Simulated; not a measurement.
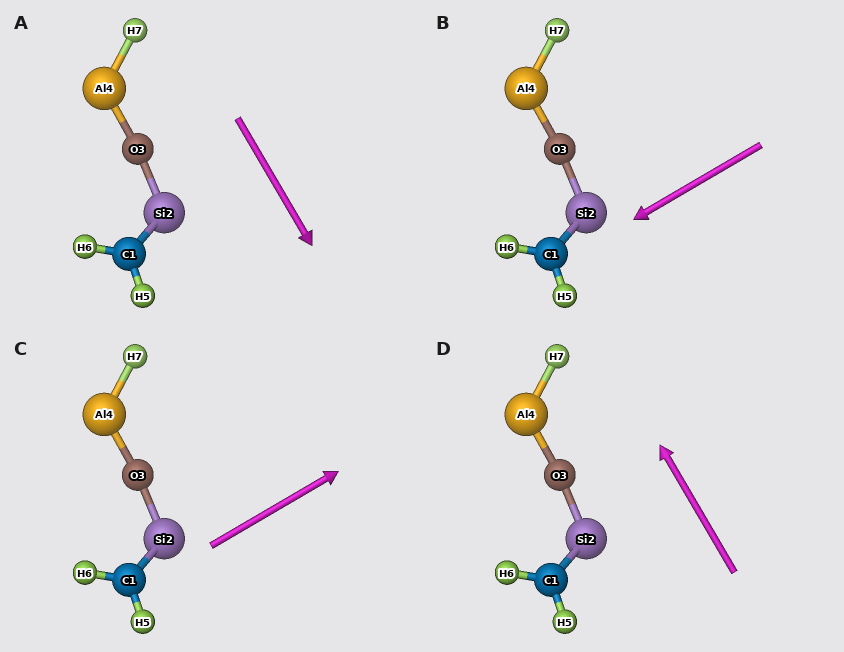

The same molecule four times, each with an arrow. The computed structure is the end point of a PBE-D4/def2-SVP optimisation. No frequency run is at hand to confirm it as a minimum. Level of theory: RKS PBE-D4/def2-SVP.

Which arrow points along the dipole moment, from the negative to the positive end?

Answer. D. The dipole moment is 2.65 D; it points from the side of H5 to the side of H7 (the outermost atoms at the two ends).

The run behind this (7 atoms in its input) took 20 s of wall time on 2 threads of Arm Neoverse V2. The host was shared with other jobs. The program was a development build.
